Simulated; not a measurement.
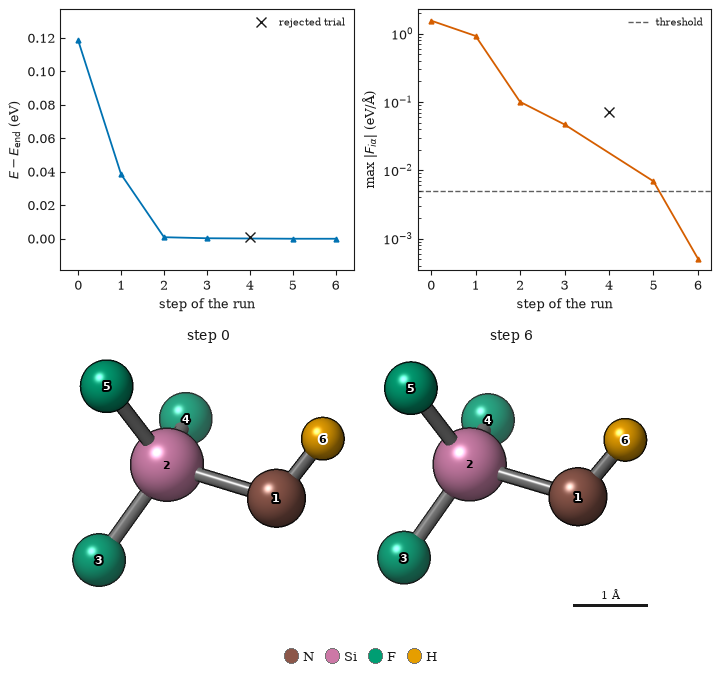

First and last geometry of a relaxation of SiNHF3 (multiplicity 2), with the history of the run. A ball-and-stick model, seen at a tilt.

The start comes from PBE-D4/def2-SVP.

The calculation used UKS PBE0-D4/def2-TZVP.

The input:
```yaml
crystal:
  periodic: [false, false, false]
  atoms:
    - {symbol: N, position_ang: [-0.999481, 0.627205, 0.722394]}
    - {symbol: Si, position_ang: [0.187642, -0.085464, -0.344108]}
    - {symbol: F, position_ang: [-0.092611, 0.397625, -1.853705]}
    - {symbol: F, position_ang: [0.119143, -1.700835, -0.326356]}
    - {symbol: F, position_ang: [1.687491, 0.372809, 0.048514]}
    - {symbol: H, position_ang: [-0.860085, 0.324760, 1.707062]}
basis:
  gaussian: {orbitals: def2-TZVP}
magnetization: {spin_polarized: true, initial_magnetization: 1}
hamiltonian: {xc: pbe0, dispersion: d4}
relax: {f_tol: 0.005, max_steps: 150}
```

> What do the curves and the structures tell?

It converged. F3 moves most after the best rigid fit: 0.043 Å. Largest moves by element: F 0.043 Å, N 0.035 Å, H 0.018 Å, Si 0.008 Å. Some distances before and after: Si2–F4 1.617 → 1.573 Å, Si2–F3 1.610 → 1.568 Å, N1–Si2 1.748 → 1.723 Å, N1–H6 1.039 → 1.021 Å. Among the angles between lasting bonds that change: Si2–N1–H6 111.6° → 114.3°. After 5 accepted moves (6 points after the start) the energy has fallen by 0.119 eV. Largest force component: 1.6 eV/Å at the start, 0.00051 eV/Å at the end. The line search rejected the trial step at point 4 of the run, counted from 0.

| step | E − E(0), eV | largest force component, eV/Å | note |
| --- | --- | --- | --- |
| 0 | 0.0000 | 1.5570 |  |
| 1 | -0.0800 | 0.9293 |  |
| 2 | -0.1176 | 0.1007 |  |
| 3 | -0.1182 | 0.0469 |  |
| 4 | -0.1172 | 0.0727 | rejected |
| 5 | -0.1185 | 0.0069 |  |
| 6 | -0.1185 | 0.0005 |  |

The PBE0-D4/def2-TZVP relaxation behind this (6 atoms in its input) took 35 s of wall time on 4 threads (processor not recorded). The program was a development build.
